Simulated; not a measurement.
## Geometry relaxation of AlCu$_{3}$

AlCu$_{3}$ (R-3m, 4 atoms in the cell), computed with DFT PBE, scalar-relativistic, plane waves, PAW, no spin polarisation.

The structure was made by a generator, so it may or may not be a known phase. Figures and captions count atoms from 1; the log counts them from 0 in places.

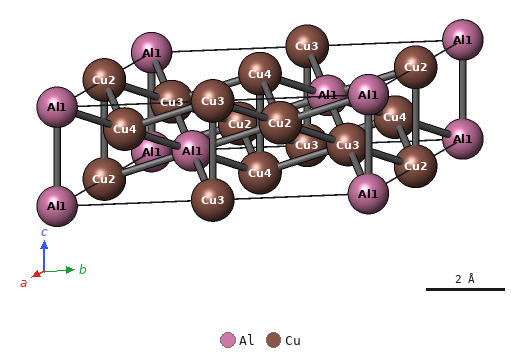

Figure 1. The structure as given in the input (ball-and-stick view of the cell 3 times as large as that of the calculation, set on its symmetry axes, seen slightly off an axis; atoms are numbered from 1 in the order of the input). Near neighbours in the crystal (not all of them lie inside the picture): Al has 2 Al at 2.60 Å and 6 Cu at 2.53 Å; Cu has 2 Al at 2.53 Å and 6 Cu at 2.53 to 2.60 Å.

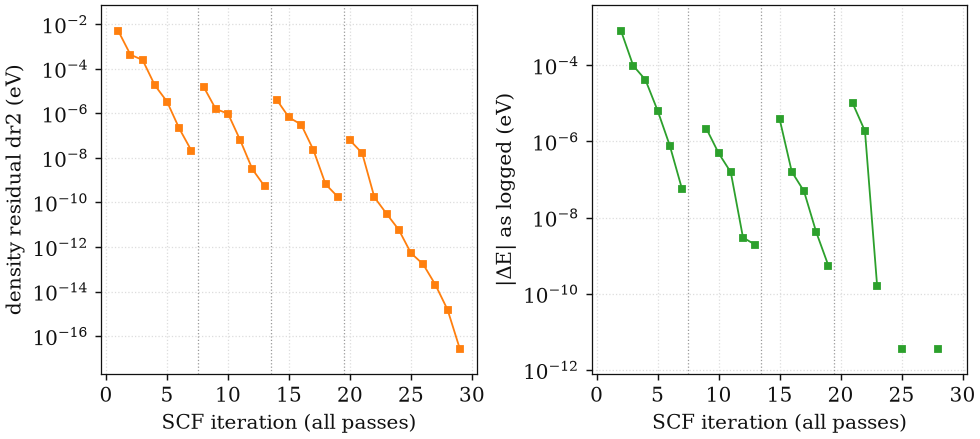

Figure 2. Convergence of the self-consistent field: density residual dr2 and size of the energy change against the SCF iteration. The dotted lines part the SCF passes of the relaxation: geometry steps, rejected trials and re-solves on a re-selected basis. The passes take 7, 6, 6 and 10 iterations.

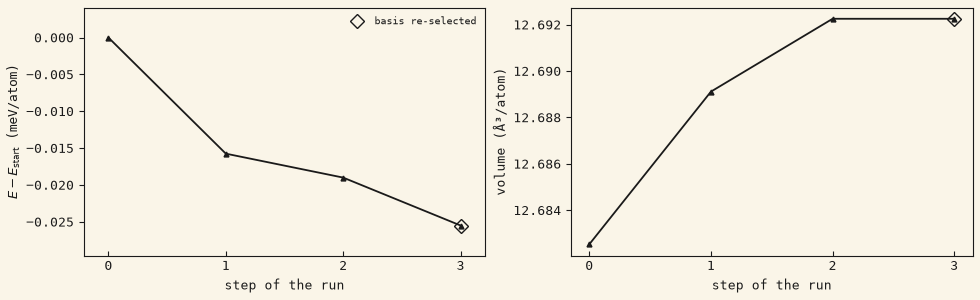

Figure 3. Progress of the relaxation, step by step (the first geometry is step 0 here and step 1 in the log). Over 2 geometry steps the energy falls by next to nothing (0.0 meV per atom). All forces vanish by symmetry, so only the cell relaxes. Pressure: 0.09 GPa at the start and 0.00 GPa at the end. No atom moves by more than 0.005 Å relative to the cell. A last SCF at the same geometry on a re-selected plane-wave basis shifts the energy by next to nothing (0.0 meV per atom).

The input that produced these results follows, with the program's output.

**The input**
```yaml
crystal:
  lattice:
    - [4.114209677, 2.3753400645, 0.8651721523]
    - [-4.114209677, 2.3753400645, 0.8651721523]
    - [0.0, -4.750680129, 0.8651721523]
  atoms:
    - { symbol: Al, position: [0.0, 0.0, 0.0] }
    - { symbol: Cu, position: [0.5, 0.5, 0.0] }
    - { symbol: Cu, position: [0.0, 0.5, 0.5] }
    - { symbol: Cu, position: [0.5, 0.0, 0.5] }
basis:
  ecutwfc: 420
kpoints:
  mp_grid: { grid: [18, 18, 18] }
hamiltonian:
  xc: pbe
scf:
  occupations: { method: fermi_dirac, width: 0.15 }
output:
  forces: true
  stress: true
  eigenvalues: true
relax:
  adjacent_minimum: "off"
  f_tol: 0.001
  max_steps: 60
  cell: { stress_tol: 0.01 }
```

Run as:
```bash
dft run input.yaml --threads 1 --pin off --max-ram 2560MiB --backend cpu --events-out ev --progress --plain --runs-dir out
```

**The program's output**
```
Engine: dft, x86_64-unknown-linux-gnu
Pseudopotentials: kind: paw
Pseudopotential: Al, paw, valence charge 3, recommended cutoff 420 eV (normal), Al.paw
Pseudopotential: Cu, paw, valence charge 19, recommended cutoff 420 eV (normal), Cu.paw
Functional definition: PBE
  parameter kappa = 0.804
  parameter beta = 0.06672455060314922
  exchange = pbe_x(kappa = kappa, mu = beta*pi^2/3)
  correlation = pbe_c(beta = beta)
Crystal: 4 atoms, lattice volume = 50.730 Å³
Basis set: ecut = 420 eV, 993 PW (Γ), exchange–correlation on 72×72×72 points (8 copies of the dense FFT grid, shifted against one another)
Bands: 36, of which v1, the nominal top of the filled ones, is band 30 counted from 1 (29 counted from 0)
Symmetry: 12 space group operations
Space group: R-3m (ITA 166), of the structure as read, at distance tolerance 3.7e-5 Å
k-points: 580 of 5832
Non-local potential: Al, projectors of the file, l = 0: 2, l = 1: 2, l = 2: 1
Non-local potential: Cu, projectors of the file, l = 0: 3, l = 1: 2, l = 2: 3, l = 3: 1
PAW form: soft (Blöchl's): semilocal exchange-correlation on the pseudo side does not see the compensation charge
PAW one-centre angular grid: Al, 110 points (default); XC on 64 Gauss nodes
PAW one-centre angular grid: Cu, 590 points (default); XC on 64 Gauss nodes
Initial density: superposition of atomic densities (neutral atoms: chi_scale 0, normalization atom), corrected by the library's trained network
Initial wavefunctions: pseudopotential atomic-orbital guess
Functional: x = pbe(κ = 0.804, μ = 0.2195149727645171), c = pbe(β = 0.06672455060314922)
SCF iter   1: F=—  HF=-20413.473924 eV  |F-HF|=—  |Δ(HF+E_count)|=         —  Δρ=4.10e-3  dr2=5.08e-3  ethr=1.77e-3  ⟨swp⟩=5.1  Hψ=71514  notcnv=0  defer=35
preconditioner: auto → Kerker (q_TF=auto, 2.806 Å⁻¹)  [metal: Δε(μ)=0.009 eV  Ē_g=8.509 eV  σ=0.150 eV  W_gap=0.01  n_scr=18 (ndim 8)  ℏωp=31.3 eV  f_vac=0.000  D(μ)=1.16/eV (n_scr^D=6)]
SCF iter   2: F=—  HF=-20413.473120 eV  |F-HF|=—  |Δ(HF+E_count)|=   8.05e-4  Δρ=1.11e-3  dr2=4.31e-4  ethr=8.47e-6  ⟨swp⟩=2.0  Hψ=35259  notcnv=0  defer=34
SCF iter   3: F=—  HF=-20413.473022 eV  |F-HF|=—  |Δ(HF+E_count)|=   9.77e-5  Δρ=7.67e-4  dr2=2.48e-4  ethr=7.18e-7  ⟨swp⟩=2.4  Hψ=37089  notcnv=0  defer=34
SCF iter   4: F=—  HF=-20413.472980 eV  |F-HF|=—  |Δ(HF+E_count)|=   4.16e-5  Δρ=1.84e-4  dr2=1.83e-5  ethr=4.14e-7  ⟨swp⟩=2.5  Hψ=28526  notcnv=0  defer=34
SCF iter   5: F=—  HF=-20413.472987 eV  |F-HF|=—  |Δ(HF+E_count)|=   6.47e-6  Δρ=6.59e-5  dr2=3.37e-6  ethr=3.04e-8  ⟨swp⟩=2.0  Hψ=30808  notcnv=0  defer=34
SCF iter   6: F=—  HF=-20413.472986 eV  |F-HF|=—  |Δ(HF+E_count)|=   7.76e-7  Δρ=1.16e-5  dr2=2.11e-7  ethr=5.61e-9  ⟨swp⟩=2.0  Hψ=25875  notcnv=0  defer=34
SCF iter   7: F=-20413.472986 eV  HF=-20413.472986 eV  |F-HF|=1.36e-8  |Δ(HF+E_count)|=   5.65e-8  Δρ=4.93e-6  dr2=2.12e-8  ethr=1.67e-10  ⟨swp⟩=4.6  Hψ=76755  notcnv=0
SCF 1 converged in 7 iterations: F = -20413.472986 eV  dr2 = 2.12e-8
  greatest PAW one-centre occupation: 1.000 electrons in one spin orbital (limit 2), on the Cu atom at site 3 (counted from 0), in its partial waves of l = 0
relax step   1: F+E_penalty+E_count = -20413.47298592 eV  Δ(F+E_penalty+E_count) = +0.000e0 eV  max|allowed force component| = 4.569e-29 eV/Å  Δτ_max = 0.0000 Å  P = +0.087 GPa  Ω = 50.730 Å³  (7 SCF iters, dr2 threshold 1.00e-7 eV, accepted)
Crystal: 4 atoms, lattice volume = 50.756 Å³
Initial density: handed on by an earlier stage of this run
Initial wavefunctions: those handed on with the density
iter 1 solved again at ethr=2.95e-8 eV; its pass at ethr=3.10e-3 eV (dr2=1.77e-5 eV) is discarded
SCF iter   1: F=—  HF=-20413.473048 eV  |F-HF|=—  |Δ(HF+E_count)|=         —  Δρ=2.00e-4  dr2=1.56e-5  ethr=2.95e-8  ⟨swp⟩=2.0  Hψ=88113  notcnv=0
preconditioner: auto → Kerker (q_TF=auto, 2.805 Å⁻¹)  [metal: Δε(μ)=0.011 eV  Ē_g=8.489 eV  σ=0.150 eV  W_gap=0.02  n_scr=18 (ndim 8)  ℏωp=31.3 eV  f_vac=0.000  D(μ)=1.17/eV (n_scr^D=6)]
SCF iter   2: F=—  HF=-20413.473050 eV  |F-HF|=—  |Δ(HF+E_count)|=   2.16e-6  Δρ=4.88e-5  dr2=1.55e-6  ethr=2.60e-8  ⟨swp⟩=2.2  Hψ=28570  notcnv=0
SCF iter   3: F=—  HF=-20413.473049 eV  |F-HF|=—  |Δ(HF+E_count)|=   4.94e-7  Δρ=3.89e-5  dr2=9.74e-7  ethr=2.59e-9  ⟨swp⟩=2.1  Hψ=32089  notcnv=0
iter 4 did not close the SCF: its close was put off for the readings that it lacked (scf_convergence_deferred on its scf_iter line)
SCF iter   4: F=-20413.473049 eV  HF=-20413.473049 eV  |F-HF|=2.50e-8  |Δ(HF+E_count)|=   1.55e-7  Δρ=1.05e-5  dr2=6.26e-8  ethr=1.62e-9  ⟨swp⟩=2.4  Hψ=29026  notcnv=0
iter 5 did not close the SCF: its close was put off for the readings that it lacked (scf_convergence_deferred on its scf_iter line)
SCF iter   5: F=-20413.473049 eV  HF=-20413.473049 eV  |F-HF|=1.38e-10  |Δ(HF+E_count)|=   3.00e-9  Δρ=2.83e-6  dr2=3.10e-9  ethr=1.04e-10  ⟨swp⟩=2.0  Hψ=30897  notcnv=0
SCF iter   6: F=-20413.473049 eV  HF=-20413.473049 eV  |F-HF|=5.09e-10  |Δ(HF+E_count)|=   1.94e-9  Δρ=5.94e-7  dr2=5.31e-10  ethr=5.17e-12  ⟨swp⟩=1.1  Hψ=54486  notcnv=0
SCF 2 converged in 6 iterations: F = -20413.473049 eV  dr2 = 5.31e-10
  greatest PAW one-centre occupation: 1.000 electrons in one spin orbital (limit 2), on the Cu atom at site 2 (counted from 0), in its partial waves of l = 0
relax step   2: F+E_penalty+E_count = -20413.47304925 eV  Δ(F+E_penalty+E_count) = -6.334e-5 eV  max|allowed force component| = 3.589e-29 eV/Å  Δτ_max = 0.0000 Å  P = +0.026 GPa  Ω = 50.756 Å³  energy of the carried Pulay correction = -1.627e-5 eV  (6 SCF iters, dr2 threshold 3.16e-7 eV, accepted)
Crystal: 4 atoms, lattice volume = 50.769 Å³
iter 1 solved again at ethr=8.42e-9 eV; its pass at ethr=3.10e-3 eV (dr2=5.05e-6 eV) is discarded
SCF iter   1: F=—  HF=-20413.473059 eV  |F-HF|=—  |Δ(HF+E_count)|=         —  Δρ=1.01e-4  dr2=4.02e-6  ethr=8.42e-9  ⟨swp⟩=2.1  Hψ=88182  notcnv=0
preconditioner: auto → Kerker (q_TF=auto, 2.805 Å⁻¹)  [metal: Δε(μ)=0.003 eV  Ē_g=8.488 eV  σ=0.150 eV  W_gap=0.00  n_scr=18 (ndim 8)  ℏωp=31.3 eV  f_vac=0.000  D(μ)=1.17/eV (n_scr^D=6)]
SCF iter   2: F=—  HF=-20413.473063 eV  |F-HF|=—  |Δ(HF+E_count)|=   3.91e-6  Δρ=3.41e-5  dr2=6.52e-7  ethr=6.70e-9  ⟨swp⟩=2.9  Hψ=31426  notcnv=0
SCF iter   3: F=—  HF=-20413.473062 eV  |F-HF|=—  |Δ(HF+E_count)|=   1.60e-7  Δρ=2.27e-5  dr2=3.15e-7  ethr=1.09e-9  ⟨swp⟩=2.1  Hψ=32011  notcnv=0
iter 4 did not close the SCF: its close was put off for the readings that it lacked (scf_convergence_deferred on its scf_iter line)
SCF iter   4: F=-20413.473062 eV  HF=-20413.473062 eV  |F-HF|=1.18e-8  |Δ(HF+E_count)|=   4.94e-8  Δρ=5.87e-6  dr2=2.28e-8  ethr=5.25e-10  ⟨swp⟩=2.4  Hψ=28801  notcnv=0
iter 5 did not close the SCF: its close was put off for the readings that it lacked (scf_convergence_deferred on its scf_iter line)
SCF iter   5: F=-20413.473062 eV  HF=-20413.473062 eV  |F-HF|=3.27e-11  |Δ(HF+E_count)|=   4.19e-9  Δρ=1.04e-6  dr2=6.59e-10  ethr=3.80e-11  ⟨swp⟩=2.1  Hψ=30768  notcnv=0
SCF iter   6: F=-20413.473062 eV  HF=-20413.473062 eV  |F-HF|=1.06e-10  |Δ(HF+E_count)|=  5.49e-10  Δρ=4.22e-7  dr2=1.79e-10  ethr=1.10e-12  ⟨swp⟩=1.1  Hψ=54641  notcnv=0
SCF 3 converged in 6 iterations: F = -20413.473062 eV  dr2 = 1.79e-10
relax step   3: F+E_penalty+E_count = -20413.47306244 eV  Δ(F+E_penalty+E_count) = -1.319e-5 eV  max|allowed force component| = 5.838e-29 eV/Å  Δτ_max = 0.0000 Å  P = -0.002 GPa  Ω = 50.769 Å³  energy of the carried Pulay correction = -2.373e-5 eV  (6 SCF iters, dr2 threshold 5.70e-8 eV, accepted)
Initial wavefunctions: pseudopotential atomic-orbital guess (no wavefunctions were taken with the density)
iter 1 solved again at ethr=7.27e-9 eV; its pass at ethr=3.10e-3 eV (dr2=4.36e-6 eV) is discarded
SCF iter   1: F=—  HF=-20413.473076 eV  |F-HF|=—  |Δ(HF+E_count)|=         —  Δρ=7.57e-5  dr2=6.14e-8  ethr=7.27e-9  ⟨swp⟩=3.1  Hψ=131133  notcnv=0
preconditioner: auto → Kerker (q_TF=auto, 2.805 Å⁻¹)  [metal: Δε(μ)=0.003 eV  Ē_g=8.487 eV  σ=0.150 eV  W_gap=0.00  n_scr=18 (ndim 8)  ℏωp=31.3 eV  f_vac=0.000  D(μ)=1.17/eV (n_scr^D=6)]
SCF iter   2: F=—  HF=-20413.473086 eV  |F-HF|=—  |Δ(HF+E_count)|=   9.92e-6  Δρ=3.85e-5  dr2=1.63e-8  ethr=1.02e-10  ⟨swp⟩=2.0  Hψ=29973  notcnv=0
SCF iter   3: F=—  HF=-20413.473088 eV  |F-HF|=—  |Δ(HF+E_count)|=   1.87e-6  Δρ=1.00e-6  dr2=1.71e-10  ethr=2.71e-11  ⟨swp⟩=1.0  Hψ=20880  notcnv=0
SCF iter   4: F=—  HF=-20413.473088 eV  |F-HF|=—  |Δ(HF+E_count)|=  1.56e-10  Δρ=2.46e-7  dr2=3.11e-11  ethr=1.00e-12  ⟨swp⟩=2.0  Hψ=30280  notcnv=0
SCF iter   5: F=—  HF=-20413.473088 eV  |F-HF|=—  |Δ(HF+E_count)|=    0.00e0  Δρ=8.83e-8  dr2=5.94e-12  ethr=1.00e-12  ⟨swp⟩=1.0  Hψ=20880  notcnv=0
iter 6 did not close the SCF: its close was put off for the readings that it lacked (scf_convergence_deferred on its scf_iter line)
SCF iter   6: F=-20413.473088 eV  HF=-20413.473088 eV  |F-HF|=7.28e-12  |Δ(HF+E_count)|=  3.64e-12  Δρ=2.78e-8  dr2=5.32e-13  ethr=1.00e-12  ⟨swp⟩=1.0  Hψ=20880  notcnv=0
iter 7 did not close the SCF: its close was put off for the readings that it lacked (scf_convergence_deferred on its scf_iter line)
SCF iter   7: F=-20413.473088 eV  HF=-20413.473088 eV  |F-HF|=3.64e-12  |Δ(HF+E_count)|=    0.00e0  Δρ=1.27e-8  dr2=1.68e-13  ethr=1.00e-12  ⟨swp⟩=1.0  Hψ=20880  notcnv=0
iter 8 did not close the SCF: its close was put off for the readings that it lacked (scf_convergence_deferred on its scf_iter line)
SCF iter   8: F=-20413.473088 eV  HF=-20413.473088 eV  |F-HF|=1.09e-11  |Δ(HF+E_count)|=    0.00e0  Δρ=6.43e-9  dr2=2.03e-14  ethr=1.00e-12  ⟨swp⟩=1.0  Hψ=20880  notcnv=0
iter 9 did not close the SCF: its close was put off for the readings that it lacked (scf_convergence_deferred on its scf_iter line)
SCF iter   9: F=-20413.473088 eV  HF=-20413.473088 eV  |F-HF|=0.00e0  |Δ(HF+E_count)|=  3.64e-12  Δρ=1.52e-9  dr2=1.53e-15  ethr=1.00e-12  ⟨swp⟩=1.0  Hψ=20880  notcnv=0
SCF iter  10: F=-20413.473088 eV  HF=-20413.473088 eV  |F-HF|=7.28e-12  |Δ(HF+E_count)|=    0.00e0  Δρ=2.96e-10  dr2=2.75e-17  ethr=1.00e-12  ⟨swp⟩=1.8  Hψ=50359  notcnv=0
SCF 4 converged in 10 iterations: F = -20413.473088 eV  dr2 = 2.75e-17
relax step   4: F+E_penalty+E_count = -20413.47308762 eV  Δ(F+E_penalty+E_count) = -2.518e-5 eV  max|allowed force component| = 1.219e-28 eV/Å  Δτ_max = 0.0000 Å  P = -0.003 GPa  Ω = 50.769 Å³  stress off target by 3.44e-3 GPa  SCF on the basis re-selected at this cell (its energy is not comparable with the rows above)  (10 SCF iters)
basis re-selected at this cell: Δ(F+E_penalty+E_count) = -2.518e-5 eV, ΔP = -0.001 GPa vs the last step (what re-selecting the basis moved, of the pressure what is left beyond the Pulay correction that the steps carried, after the strain that the cell walked since its last selection, with what the two solves' SCF thresholds leave and, on support functions, any second-order correction that the steps lacked; it is no measure of the basis error at this ecutwfc). This SCF's stress stands 3.44e-3 GPa from its target on what of the cell is left free (relax.cell.stress_tol is 1.00e-2 GPa) and its largest allowed force component is 1.22e-28 eV/Å (relax.f_tol is 1.00e-3 eV/Å): within both
SCF converged after 10 iterations
Free energy (F): -20413.473088 eV
Harris-Foulkes:  -20413.473088 eV  (|F-HF|=7.28e-12)
Internal energy: -20413.386967 eV  (E = F + TS)
E sigma→0 (E₀):  -20413.430028 eV
Entropy (-TS):   -0.086120 eV (-21.530 meV/atom)
Fermi energy:    14.417031 eV
--- Per-component energies (eV) ---
  E_band       = -1199.613457
  E_kinetic    = 922.960321
  E_local      = -14459.528334  (includes V_loc(G=0)·N_el)
  E_nonlocal   = 1179.183609
  E_hartree    = 6446.601894
  E_xc         = -308.871038
  E_vxc        = -376.282956  (∫ρ·V_xc dr)
  E_paw        = -5455.960404  (= ΣΔE_a)
  E_vpaw       = -1359.150681  (= ΣTr[D̂ρ^β])
  E_aug_tail   = 0.000797  (compensation charges beyond the density's cutoff)
  E_ewald      = -8737.773812
  E_smearing   = -0.086120  (= −TS)
  E_closure    = 0.000000  (closes the sum)
  Σ components = -20413.473088   (vs F -20413.473088, Δ=0.00e0)
--- Forces (eV/Å), atoms counted from 1 ---
  atom   1  Al    -0.00000000     0.00000000    -0.00000000
  atom   2  Cu     0.00000000     0.00000000    -0.00000000
  atom   3  Cu    -0.00000000     0.00000000     0.00000000
  atom   4  Cu    -0.00000000    -0.00000000     0.00000000
  max |Σ_I F_I| component: 2.53e-28 eV/Å
--- Stress (GPa, compression-positive) ---
       -0.003438       0.000000       0.000000
        0.000000      -0.003438       0.000000
        0.000000       0.000000      -0.000942
  P = ⅓ Tr σ = -0.0026 GPa (-0.026 kbar)
--- Band table (eV; the first three rows and the last of 580) ---
  k-point 0: bands = ["-98.4664", "-98.4577", "-98.4577", "-55.9434", "-55.9434", "-55.9168", "-55.8171", "-55.7763", "-55.7763", "-55.7552", "-55.7366", "-55.7366", "4.0699", "9.0870", "9.6901", "9.6901", "10.6141", "10.6141", "10.9259", "11.5096", "11.5096", "11.7515", "11.9814", "11.9814", "11.9953", "11.9953", "12.0801", "12.1038", "12.1038", "12.7215", "13.6978", "15.6498", "17.0087", "17.0087", "26.5751", "27.2537"]
  k-point 1: bands = ["-98.4662", "-98.4577", "-98.4576", "-55.9432", "-55.9431", "-55.9170", "-55.8164", "-55.7774", "-55.7773", "-55.7566", "-55.7372", "-55.7370", "4.1485", "9.1223", "9.7236", "9.7301", "10.6218", "10.6304", "10.9408", "11.3982", "11.4957", "11.6451", "11.7166", "11.7390", "11.9788", "12.0446", "12.0817", "12.3953", "12.4258", "12.6605", "13.9205", "15.7221", "17.0494", "17.1073", "25.0948", "27.8871"]
  k-point 2: bands = ["-98.4657", "-98.4575", "-98.4573", "-55.9425", "-55.9423", "-55.9175", "-55.8144", "-55.7804", "-55.7803", "-55.7608", "-55.7389", "-55.7379", "4.3828", "9.2232", "9.8180", "9.8457", "10.6399", "10.6728", "10.9801", "11.1200", "11.3246", "11.5024", "11.5712", "11.7132", "11.7482", "12.0190", "12.0789", "12.4631", "12.7881", "13.0232", "14.3619", "15.9387", "17.1847", "17.4191", "23.3347", "25.9348"]
  k-point 579: bands = ["-98.4595", "-98.4595", "-98.4523", "-55.9418", "-55.9278", "-55.9278", "-55.8205", "-55.8205", "-55.8128", "-55.7678", "-55.7678", "-55.7279", "8.8704", "9.5740", "9.5740", "10.1338", "10.1338", "10.4226", "11.0991", "11.1553", "11.1553", "11.9291", "12.0917", "12.0917", "12.1517", "12.5402", "12.6494", "12.6494", "12.7240", "12.7240", "15.7233", "16.4360", "16.4360", "20.4386", "20.4386", "20.8783"]
--- Relaxed structure (3 steps of the walk, 3 accepted, 1 SCFs on fresh bases) ---
  F+E_penalty+E_count = -20413.47308762 eV   max|allowed force component| = 1.219e-28 eV/Å   (the final SCF, on the basis selected at the relaxed cell)
  cell:  # Å, volume = 50.7690 Å³
    - [4.1123725081950715, 2.374279374614441, 0.8666093675804973]
    - [-4.1123725081950715, 2.374279374614441, 0.8666093675804973]
    - [2.6314926471867785e-19, -4.748558749228882, 0.8666093675804977]
  atoms:
    - { symbol: Al, position: [2.7854723272092726e-36, -7.335928698376258e-37, 1.6618529873285217e-36] }
    - { symbol: Cu, position: [0.49999999999999994, 0.49999999999999994, 0.0] }
    - { symbol: Cu, position: [-1.1102230246251565e-16, 0.4999999999999999, 0.4999999999999999] }
    - { symbol: Cu, position: [0.4999999999999999, -1.1102230246251565e-16, 0.4999999999999999] }
```

**Trajectory as extended XYZ (Å, eV, eV/Å), 4 frames, from step=1 to step=4**
```
4
Lattice="4.1142 2.3753 0.8652 -4.1142 2.3753 0.8652 0.0000 -4.7507 0.8652" Properties=species:S:1:pos:R:3:forces:R:3 step=1 energy=-20413.47299 pressure_GPa=0.09
Al    0.0000    0.0000    0.0000    0.0000   0.0000   0.0000
Cu    0.0000    2.3753    0.8652    0.0000   0.0000   0.0000
Cu   -2.0571   -1.1877    0.8652    0.0000   0.0000   0.0000
Cu    2.0571   -1.1877    0.8652    0.0000   0.0000   0.0000
4
Lattice="4.1134 2.3749 0.8660 -4.1134 2.3749 0.8660 0.0000 -4.7497 0.8660" Properties=species:S:1:pos:R:3:forces:R:3 step=2 energy=-20413.47305 pressure_GPa=0.03
Al    0.0000    0.0000    0.0000    0.0000   0.0000   0.0000
Cu    0.0000    2.3749    0.8660    0.0000   0.0000   0.0000
Cu   -2.0567   -1.1874    0.8660    0.0000   0.0000   0.0000
Cu    2.0567   -1.1874    0.8660    0.0000   0.0000   0.0000
4
Lattice="4.1124 2.3743 0.8666 -4.1124 2.3743 0.8666 0.0000 -4.7486 0.8666" Properties=species:S:1:pos:R:3:forces:R:3 step=3 energy=-20413.47306 pressure_GPa=-0.00
Al    0.0000    0.0000    0.0000    0.0000   0.0000   0.0000
Cu    0.0000    2.3743    0.8666    0.0000   0.0000   0.0000
Cu   -2.0562   -1.1871    0.8666    0.0000   0.0000   0.0000
Cu    2.0562   -1.1871    0.8666    0.0000   0.0000   0.0000
4
Lattice="4.1124 2.3743 0.8666 -4.1124 2.3743 0.8666 0.0000 -4.7486 0.8666" Properties=species:S:1:pos:R:3:forces:R:3 step=4 energy=-20413.47309 pressure_GPa=-0.00
Al    0.0000    0.0000    0.0000    0.0000   0.0000   0.0000
Cu    0.0000    2.3743    0.8666    0.0000   0.0000   0.0000
Cu   -2.0562   -1.1871    0.8666    0.0000   0.0000   0.0000
Cu    2.0562   -1.1871    0.8666    0.0000   0.0000   0.0000
```

**Results in brief**

- outcome: converged
- space group (tolerance 0.01 Å): R-3m (166)
- electrons treated: 60
- free energy: −20413.4731 eV
- Fermi energy: 14.417 eV
- gap on the k-point mesh: none (metallic)
- pressure: 0.00 GPa
- final volume: 50.77 Å³
- largest force (length of the vector) at the end: under 0.001 eV/Å
- final cell: a = 4.827 Å, b = 4.827 Å, c = 4.827 Å, α = 116.85°, β = 116.85°, γ = 116.85°
- hardware: 1 thread of Intel Xeon (Granite Rapids), 32 GiB of memory available, shared host
- wall time: 1.8 min
- peak memory: 1 GiB
